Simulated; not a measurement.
# The potential step between two gates: F-CC-F chair bilayer, AA

Two oppositely charged gates put a neutral stack in a displacement field D. The voltage between them is D/ε₀ times an electrical distance, shorter than the real one because the stack screens.

How it was computed: unnamed code, plane waves with PAW datasets (the program's set soft_2), PBE-D3(BJ); isolated slab, charged sheets 5 Å from the outer atoms behind model barriers, atoms held. Voltages count from the uncharged case.

| run | D/ε₀ (V/nm) | step in an electron's potential, upper less lower gate (eV) |
| --- | --- | --- |
| run 1 | −1.810 | −2.223 |
| run 2 | 0.000 | 0.000 |
| run 3 | 0.905 | 1.111 |
| run 4 | 1.810 | 2.223 |
| run 5 | 2.714 | 3.334 |
| run 6 | 3.619 | ? |

**Question.** What value belongs in the row marked “?”, and how far can the other rows tell?

A least-squares line through the 5 rows shown has slope 1.2283 and intercept 0.0000; no row lies more than 0.001 eV off it. The size of the slope, 1.228 nm, is the electrical distance; the sheets are 1.917 nm apart, and screening reaches beyond the outer atoms. At 3.619 it gives 1.2283 × 3.619 + 0.0000 = 4.445 eV, beyond the rows fitted. Rounding and scatter of the rows alone allow about ±0.001 eV there.

The run itself gives 4.445 eV: a miss of 0.000 eV, or 0.0 % of the value. Screening stays linear to within 1 % over this range.

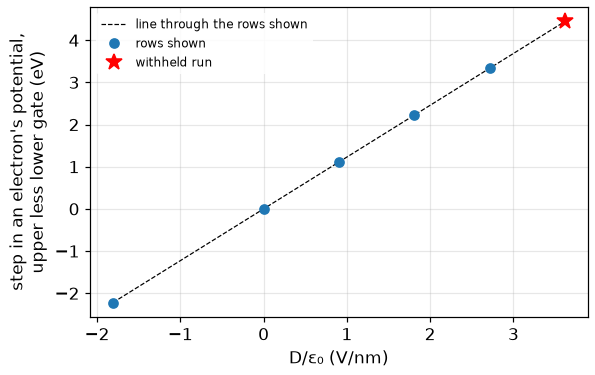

The fit and the withheld run.

Caveats: The gates are model sheets, not atoms.

Measured cost of this study's runs, whether or not they are used above (PBE-D3(BJ), CF, 8 atoms, cutoff 420 eV), all on 4 threads of Intel Xeon Platinum 8488C (Sapphire Rapids), shared host:

| run | k-mesh | runs | wall time |
| --- | --- | --- | --- |
| cell relaxation | 18×18×1 | 1 | 44 s |
| SCF, bands and DOS | 36×36×1 | 3 | 30 to 33 s each |
| SCF and bands | 36×36×1 | 3 | 31 to 33 s each |
